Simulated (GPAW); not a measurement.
**Property calculation of GaClF2**

System: GaClF2, SMILES [F][Ga]([F])[Cl].
Method: PBE/dzp, scalar-relativistic datasets (GPAW 26.7.0).

Some settings of this run were made unusual or wrong on purpose. The geometry comes from this level: GFN2-xTB.

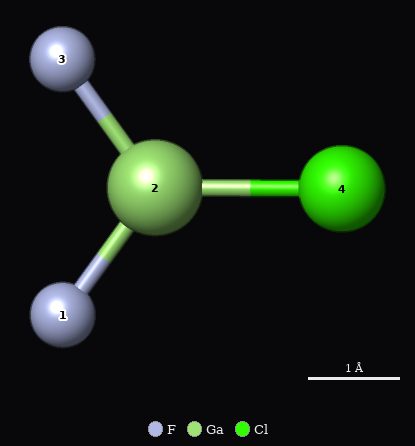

Fig. 1: The structure (ball-and-stick view, seen on its broad side; atoms are numbered from 1 in the order of the input). Sticks mark near contacts. Bond lengths as drawn: Cl–Ga 2.07 Å and F–Ga 1.75 Å.

### The input (run_sp.py)
```python
import numpy as np
from ase import Atoms
from ase.units import Debye
from gpaw import GPAW

# Atomic positions
atoms = Atoms('FGaFCl',
    positions=[[ -0.840500,  -0.488150,   1.457220],
               [  0.002360,  -0.001150,   0.005580],
               [  1.639210,  -0.615260,   0.083900],
               [ -0.801070,   1.104560,  -1.546700]])
atoms.center(vacuum=4.5)

# Calculator
calc = GPAW(mode='lcao',
            basis='dzp',
            h=0.2,
            xc='PBE',
            occupations={'name': 'fermi-dirac', 'width': 2.0},
            maxiter=91,
            txt='-')
atoms.calc = calc

energy = atoms.get_potential_energy()
print(f'Energy = {energy:.5f} eV')
forces = atoms.get_forces()
print('Forces (eV/Ang)')
for symbol, f in zip(atoms.symbols, forces):
    print(f'{symbol:2} {f[0]:9.4f} {f[1]:9.4f} {f[2]:9.4f}')
dipole = atoms.get_dipole_moment() / Debye
print(f'Dipole = {np.linalg.norm(dipole):.3f} D')
homo, lumo = calc.get_homo_lumo()
print(f'HOMO                    {homo:.3f} eV')
print(f'LUMO: {lumo:.3f} eV')
print(f'Gap = {lumo - homo:.3f} eV')
```

Machine: 1 thread of Arm Neoverse V1, 24 GiB of memory available, shared host.

Launched with:
```bash
python3 run_sp.py
```

### The program's output
```
__  _  _
 | _ |_)|_||  |
 |__||  | ||/\| - 26.7.0

units:  Angstrom and eV
cores:  1
OpenMP: False

Versions:
  Python: 3.12.14
  ASE:    3.29.0
  Numpy:  2.5.5
  Scipy:  1.18.1
  Libxc:  7.0.0

        _gpaw.cpython-312-aarch64-linux-gnu.so

Input parameters:
  mode=LCAO(),
  basis={'default': 'dzp'},
  h=0.2,
  maxiter=91,
  occupations=Occupations(name='fermi-dirac', width=2.0),
  xc=XC(name='PBE')
        .---------------------------.
       /|                           |
      / |                           |
     /  |                           |
    /   |                           |
   /    |                           |
  /     |                           |
 *      |                           |
 |      |                           |
 |      |                           |
 |      |      F                    |
 |      |        Ga  F              |
 |      |       Cl                  |
 |      |                           |
 |      |                           |
 |      .---------------------------.
 |     /                           /
 |    /                           /
 |   /                           /
 |  /                           /
 | /                           /
 |/                           /
 *---------------------------*

Atoms  # Å, Bohr magnetons
|   | symbol |        x |        y |        z |    initial magnetic moments |
|---|--------|----------|----------|----------|-----------------------------|
| 0 |      F | 4.500000 | 4.627110 | 7.503920 | ( 0.0000,  0.0000,  0.0000) |
| 1 |     Ga | 5.342860 | 5.114110 | 6.052280 | ( 0.0000,  0.0000,  0.0000) |
| 2 |      F | 6.979710 | 4.500000 | 6.130600 | ( 0.0000,  0.0000,  0.0000) |
| 3 |     Cl | 4.539430 | 6.219820 | 4.500000 | ( 0.0000,  0.0000,  0.0000) |

Unit cell  # Å
| periodic |         x |         y |         z |   lengths |    angles |
|----------|-----------|-----------|-----------|-----------|-----------|
|       no | 11.479710 |  0.000000 |  0.000000 | 11.479710 | 90.000000 |
|       no |  0.000000 | 10.719820 |  0.000000 | 10.719820 | 90.000000 |
|       no |  0.000000 |  0.000000 | 12.003920 | 12.003920 | 90.000000 |

Number of symmetries: 1
Symmetry operations  # r_c * U_cc + t_c -> r_c
|   | kind |            matrix            |
|---|------|------------------------------|
| 0 |  E   |  1, 0, 0,  0, 1, 0,  0, 0, 1 |

BZ-sampling:
  Number of BZ points: 1
  Number of IBZ points: 1

  Monkhorst-Pack size: [1, 1, 1]
  Monkhorst-Pack shift: [0, 0, 0]

K-points  # in reciprocal-cell coordinates
|   |                                coordinates |     weight |
|---|--------------------------------------------|------------|
| 0 | (  0.00000000,   0.00000000,   0.00000000) | 1.00000000 |

basis functions: 52
Spin-components: 1 (collinear spins)
Bands:           16
Projectors:      20
Spin-degeneracy: 2
Datatype:        <class 'float'>

  Storage: CPU
  Wave functions: 6_656 bytes (6_656 per core)

Parallelization:
  kpt:    1
  domain: 1
  band:   1

Density:
  Valence electrons: 24.0
  Components: 1
  Grid points: [56 52 60]
  Charge: 0.0  # |e|

Potential:
  Grid points: [56 52 60]

species:
  F:
    name:    Fluorine
    Z:       9.0
    valence: 7
    core:    2
    charge:  0.0  # [|e|]
    file:    F.PBE.gz
    compensation charges:
      type: gauss
      rc: 0.20  # [Å]
      lmax: 2
    cutoffs:
      filter: 1.14  # [Å]
      core: 0.74  # [Å]
    projectors
    | kind |    occ | energy [eV] | rcut [Å] |
    |------|--------|-------------|----------|
    |   2s |  2.000 |     -29.898 |    0.635 |
    |   2p |  5.000 |     -11.110 |    0.635 |
    |    s |        |      -2.687 |    0.635 |
    |    p |        |      16.102 |    0.635 |
    |    d |        |       0.000 |    0.635 |

    LCAO basis set for F:
      Name: dzp
      File: F.dzp.basis.gz
      Number of radial functions: 5
      Number of spherical harmonics: 13
        l=0, rc=3.8594 Bohr: 2s-sz confined orbital
        l=1, rc=4.8750 Bohr: 2p-sz confined orbital
        l=0, rc=2.0156 Bohr: 2s-dz split-valence wave
        l=1, rc=2.6094 Bohr: 2p-dz split-valence wave
        l=2, rc=4.8750 Bohr: d-type Gaussian polarization
      Number of RI-basis functions 0

  Ga:
    name:    Gallium
    Z:       31.0
    valence: 3
    core:    28
    charge:  0.0  # [|e|]
    file:    Ga.PBE.gz
    compensation charges:
      type: gauss
      rc: 0.37  # [Å]
      lmax: 2
    cutoffs:
      filter: 2.06  # [Å]
      core: 4.17  # [Å]
    projectors
    | kind |    occ | energy [eV] | rcut [Å] |
    |------|--------|-------------|----------|
    |   4s |  2.000 |      -8.945 |    1.164 |
    |   4p |  1.000 |      -2.580 |    1.164 |
    |    s |        |      18.266 |    1.164 |
    |    p |        |      24.631 |    1.164 |
    |    d |        |       0.000 |    1.164 |

    LCAO basis set for Ga:
      Name: dzp
      File: Ga.dzp.basis.gz
      Number of radial functions: 5
      Number of spherical harmonics: 13
        l=0, rc=7.2656 Bohr: 4s-sz confined orbital
        l=1, rc=10.3438 Bohr: 4p-sz confined orbital
        l=0, rc=4.1406 Bohr: 4s-dz split-valence wave
        l=1, rc=6.0938 Bohr: 4p-dz split-valence wave
        l=2, rc=10.3438 Bohr: d-type Gaussian polarization
      Number of RI-basis functions 0

  Cl:
    name:    Chlorine
    Z:       17.0
    valence: 7
    core:    10
    charge:  0.0  # [|e|]
    file:    Cl.PBE.gz
    compensation charges:
      type: gauss
      rc: 0.25  # [Å]
      lmax: 2
    cutoffs:
      filter: 1.40  # [Å]
      core: 1.49  # [Å]
    projectors
    | kind |    occ | energy [eV] | rcut [Å] |
    |------|--------|-------------|----------|
    |   3s |  2.000 |     -20.689 |    0.794 |
    |   3p |  5.000 |      -8.594 |    0.794 |
    |    s |        |       6.523 |    0.794 |
    |    p |        |      18.617 |    0.794 |
    |    d |        |       0.000 |    0.794 |

    LCAO basis set for Cl:
      Name: dzp
      File: Cl.dzp.basis.gz
      Number of radial functions: 5
      Number of spherical harmonics: 13
        l=0, rc=5.1719 Bohr: 3s-sz confined orbital
        l=1, rc=6.2656 Bohr: 3p-sz confined orbital
        l=0, rc=2.8281 Bohr: 3s-dz split-valence wave
        l=1, rc=3.5156 Bohr: 3p-dz split-valence wave
        l=2, rc=6.2656 Bohr: d-type Gaussian polarization
      Number of RI-basis functions 0

Reference energy: -70867.782495  # eV

eigensolver:
  <gpaw.new.lcao.eigensolver.LCAOEigensolver object at 0xf3b2e7c50320>
density mixing:
  MSR1-Mixer
  Pratt-step length: 0.05
  Maximum mixing coefficient: 0.75
  Old densities: 10
  SVD Regularization: 0.005
  Good broyden scale: 1.0
  Trust region scale: 1.0
  Backstep threshold: 4.0
  History deletion threshold: 6.0
  Fourier metric: weight=20.0, sigma=0.015

occupation numbers:
  Fermi-Dirac:
    width: 2.0000  # eV

FastPoissonSolver using
    Stencil: 6*3+1=19 point O(h^6) finite-difference Laplacian
    FFT axes: []
    FST axes: [np.int64(1), np.int64(0), np.int64(2)]

xc functional:
  name: PBE with 2 nearest neighbor stencil
interpolation: tri-quintic # 5. degree polynomial

        .---------------------------.
       /|                           |
      / |                           |
     /  |                           |
    /   |                           |
   /    |                           |
  /     |                           |
 *      |                           |
 |      |                           |
 |      |                           |
 |      |      F                    |
 |      |        Ga  F              |
 |      |       Cl                  |
 |      |                           |
 |      |                           |
 |      .---------------------------.
 |     /                           /
 |    /                           /
 |   /                           /
 |  /                           /
 | /                           /
 |/                           /
 *---------------------------*

Atoms  # Å, Bohr magnetons
|   | symbol |        x |        y |        z |    initial magnetic moments |
|---|--------|----------|----------|----------|-----------------------------|
| 0 |      F | 4.500000 | 4.627110 | 7.503920 | ( 0.0000,  0.0000,  0.0000) |
| 1 |     Ga | 5.342860 | 5.114110 | 6.052280 | ( 0.0000,  0.0000,  0.0000) |
| 2 |      F | 6.979710 | 4.500000 | 6.130600 | ( 0.0000,  0.0000,  0.0000) |
| 3 |     Cl | 4.539430 | 6.219820 | 4.500000 | ( 0.0000,  0.0000,  0.0000) |

Unit cell  # Å
| periodic |         x |         y |         z |   lengths |    angles |
|----------|-----------|-----------|-----------|-----------|-----------|
|       no | 11.479710 |  0.000000 |  0.000000 | 11.479710 | 90.000000 |
|       no |  0.000000 | 10.719820 |  0.000000 | 10.719820 | 90.000000 |
|       no |  0.000000 |  0.000000 | 12.003920 | 12.003920 | 90.000000 |

Number of symmetries: 1
Symmetry operations  # r_c * U_cc + t_c -> r_c
|   | kind |            matrix            |
|---|------|------------------------------|
| 0 |  E   |  1, 0, 0,  0, 1, 0,  0, 0, 1 |

BZ-sampling:
  Number of BZ points: 1
  Number of IBZ points: 1

  Monkhorst-Pack size: [1, 1, 1]
  Monkhorst-Pack shift: [0, 0, 0]

K-points  # in reciprocal-cell coordinates
|   |                                coordinates |     weight |
|---|--------------------------------------------|------------|
| 0 | (  0.00000000,   0.00000000,   0.00000000) | 1.00000000 |

basis functions: 52
Spin-components: 1 (collinear spins)
Bands:           16
Projectors:      20
Spin-degeneracy: 2
Datatype:        <class 'float'>

  Storage: CPU
  Wave functions: 6_656 bytes (6_656 per core)

Parallelization:
  kpt:    1
  domain: 1
  band:   1

Density:
  Valence electrons: 24.0
  Components: 1
  Grid points: [56 52 60]
  Charge: 0.0  # |e|

Potential:
  Grid points: [56 52 60]

species:
  F:
    name:    Fluorine
    Z:       9.0
    valence: 7
    core:    2
    charge:  0.0  # [|e|]
    file:    F.PBE.gz
    compensation charges:
      type: gauss
      rc: 0.20  # [Å]
      lmax: 2
    cutoffs:
      filter: 1.14  # [Å]
      core: 0.74  # [Å]
    projectors
    | kind |    occ | energy [eV] | rcut [Å] |
    |------|--------|-------------|----------|
    |   2s |  2.000 |     -29.898 |    0.635 |
    |   2p |  5.000 |     -11.110 |    0.635 |
    |    s |        |      -2.687 |    0.635 |
    |    p |        |      16.102 |    0.635 |
    |    d |        |       0.000 |    0.635 |

    LCAO basis set for F:
      Name: dzp
      File: F.dzp.basis.gz
      Number of radial functions: 5
      Number of spherical harmonics: 13
        l=0, rc=3.8594 Bohr: 2s-sz confined orbital
        l=1, rc=4.8750 Bohr: 2p-sz confined orbital
        l=0, rc=2.0156 Bohr: 2s-dz split-valence wave
        l=1, rc=2.6094 Bohr: 2p-dz split-valence wave
        l=2, rc=4.8750 Bohr: d-type Gaussian polarization
      Number of RI-basis functions 0

  Ga:
    name:    Gallium
    Z:       31.0
    valence: 3
    core:    28
    charge:  0.0  # [|e|]
    file:    Ga.PBE.gz
    compensation charges:
      type: gauss
      rc: 0.37  # [Å]
      lmax: 2
    cutoffs:
      filter: 2.06  # [Å]
      core: 4.17  # [Å]
    projectors
    | kind |    occ | energy [eV] | rcut [Å] |
    |------|--------|-------------|----------|
    |   4s |  2.000 |      -8.945 |    1.164 |
    |   4p |  1.000 |      -2.580 |    1.164 |
    |    s |        |      18.266 |    1.164 |
    |    p |        |      24.631 |    1.164 |
    |    d |        |       0.000 |    1.164 |

    LCAO basis set for Ga:
      Name: dzp
      File: Ga.dzp.basis.gz
      Number of radial functions: 5
      Number of spherical harmonics: 13
        l=0, rc=7.2656 Bohr: 4s-sz confined orbital
        l=1, rc=10.3438 Bohr: 4p-sz confined orbital
        l=0, rc=4.1406 Bohr: 4s-dz split-valence wave
        l=1, rc=6.0938 Bohr: 4p-dz split-valence wave
        l=2, rc=10.3438 Bohr: d-type Gaussian polarization
      Number of RI-basis functions 0

  Cl:
    name:    Chlorine
    Z:       17.0
    valence: 7
    core:    10
    charge:  0.0  # [|e|]
    file:    Cl.PBE.gz
    compensation charges:
      type: gauss
      rc: 0.25  # [Å]
      lmax: 2
    cutoffs:
      filter: 1.40  # [Å]
      core: 1.49  # [Å]
    projectors
    | kind |    occ | energy [eV] | rcut [Å] |
    |------|--------|-------------|----------|
    |   3s |  2.000 |     -20.689 |    0.794 |
    |   3p |  5.000 |      -8.594 |    0.794 |
    |    s |        |       6.523 |    0.794 |
    |    p |        |      18.617 |    0.794 |
    |    d |        |       0.000 |    0.794 |

    LCAO basis set for Cl:
      Name: dzp
      File: Cl.dzp.basis.gz
      Number of radial functions: 5
      Number of spherical harmonics: 13
        l=0, rc=5.1719 Bohr: 3s-sz confined orbital
        l=1, rc=6.2656 Bohr: 3p-sz confined orbital
        l=0, rc=2.8281 Bohr: 3s-dz split-valence wave
        l=1, rc=3.5156 Bohr: 3p-dz split-valence wave
        l=2, rc=6.2656 Bohr: d-type Gaussian polarization
      Number of RI-basis functions 0

Reference energy: -70867.782495  # eV

eigensolver:
  <gpaw.new.lcao.eigensolver.LCAOEigensolver object at 0xf3b2e7a64320>
density mixing:
  MSR1-Mixer
  Pratt-step length: 0.05
  Maximum mixing coefficient: 0.75
  Old densities: 10
  SVD Regularization: 0.005
  Good broyden scale: 1.0
  Trust region scale: 1.0
  Backstep threshold: 4.0
  History deletion threshold: 6.0
  Fourier metric: weight=20.0, sigma=0.015

occupation numbers:
  Fermi-Dirac:
    width: 2.0000  # eV

FastPoissonSolver using
    Stencil: 6*3+1=19 point O(h^6) finite-difference Laplacian
    FFT axes: []
    FST axes: [np.int64(1), np.int64(0), np.int64(2)]

xc functional:
  name: PBE with 2 nearest neighbor stencil
interpolation: tri-quintic # 5. degree polynomial

Initialization done in: 3.046 s

convergence criteria:
- Maximum [total energy] change in last 3 cyles: 0.0005 eV / valence electron
- Maximum integral of absolute [dens]ity change: 0.0001 electrons / valence electron
- Maximum integral of absolute [eigenst]ate change: 4e-08 eV^2 / valence electron
maximum number of iterations: 91

SCF iterations
|iter     |     time |      energy | eigst |  dens |
|---------|----------|-------------|-------|-------|
|iter:   1| 00:00:03 |  -12.323357 |      c|       |
|iter:   2| 00:00:03 |  -11.926588 |      c| -1.12 |
|iter:   3| 00:00:04 |  -10.817502 |      c| -1.19 |
|iter:   4| 00:00:04 |  -10.807185 |      c| -1.67 |
|iter:   5| 00:00:04 |  -10.764399 |      c| -1.93 |
|iter:   6| 00:00:05 |  -10.768318 |      c| -2.61 |
|iter:   7| 00:00:05 |  -10.767760c|      c| -3.06 |
|iter:   8| 00:00:06 |  -10.767548c|      c| -3.90 |
|iter:   9| 00:00:06 |  -10.767619c|      c| -4.22c|

Converged in 9 steps
SCF loop duration: 3.367 s (0.374 s/step)
Energy contributions relative to reference atoms: (reference = -70867.782495)

Energy contributions:
  Kinetic:          82.030269
  Coulomb:         -68.873406
  Zero:              1.192054
  External:          0.000000
  Xc:              -18.158591
  Entropy:         -13.915891
  Spinorbit:         0.000000
  ----------------------------
  Free energy:     -17.725565
  Extrapolated:    -10.767619

dipole moment: (-0.162640, 0.223758, -0.312506)  # |e|*Ang

Fermi level: -4.734
Eigenvalues  # (at kpt = [0.000, 0.000, 0.000])
| band index |      eig [eV] | occ [0-2] |
|------------|---------------|-----------|
|          0 |       -29.381 |     2.000 |
|        ... |               |           |
|          4 |       -11.098 |     1.920 |
|          5 |       -11.054 |     1.919 |
|          6 |       -10.432 |     1.891 |
|          7 |        -9.943 |     1.862 |
|          8 |        -9.932 |     1.862 |
|          9 |        -9.834 |     1.855 |
|         10 |        -9.223 |     1.808 |
|         11 |        -9.140 |     1.801 |
|         12 |        -2.905 |     0.572 |
|         13 |        -1.682 |     0.357 |
|         14 |         0.809 |     0.118 |
|         15 |         1.943 |     0.069 |

Gap: 6.235 eV
Transition (v -> c):
  (s=0, k=0, n=11, [0.00, 0.00, 0.00]) -> (s=0, k=0, n=12, [0.00, 0.00, 0.00])
No difference between direct/indirect transitions
vacuum-level: 0.000  # V
Energy = -10.76762 eV

Forces  # eV/Ang
|        x |        y |        z |
|----------|----------|----------|
| -2.86727 | -1.67181 |  4.90275 |  # F    0
| -0.49389 |  0.79708 | -1.10942 |  # Ga   1
|  5.47740 | -2.06834 |  0.24457 |  # F    2
| -2.12108 |  2.92797 | -4.09026 |  # Cl   3

Force computation time: 0.120  # s
Forces (eV/Ang)
F    -2.8673   -1.6718    4.9028
Ga   -0.4939    0.7971   -1.1094
F     5.4774   -2.0683    0.2446
Cl   -2.1211    2.9280   -4.0903
Dipole = 2.005 D
HOMO                    -9.140 eV
LUMO: -2.905 eV
Gap = 6.235 eV
```

### What the run reported

| quantity | value |
| --- | --- |
| outcome | converged |
| energy relative to the program's reference atoms | −10.7676 eV |
| basis functions | 52 |
| largest force | 5.921 eV/Å |
| HOMO | −9.14 eV |
| LUMO | −2.90 eV |
| dipole moment | 2.00 D |
| wall time | 7.2 s |
| peak memory | 0.45 GiB |

Some settings of this run were drawn to be unusual or wrong (smear set to fermi-dirac; width set to 2.0). It converged; results that depend on the unusual settings are not reference values. Further notes kept with the run: fractional occupations.
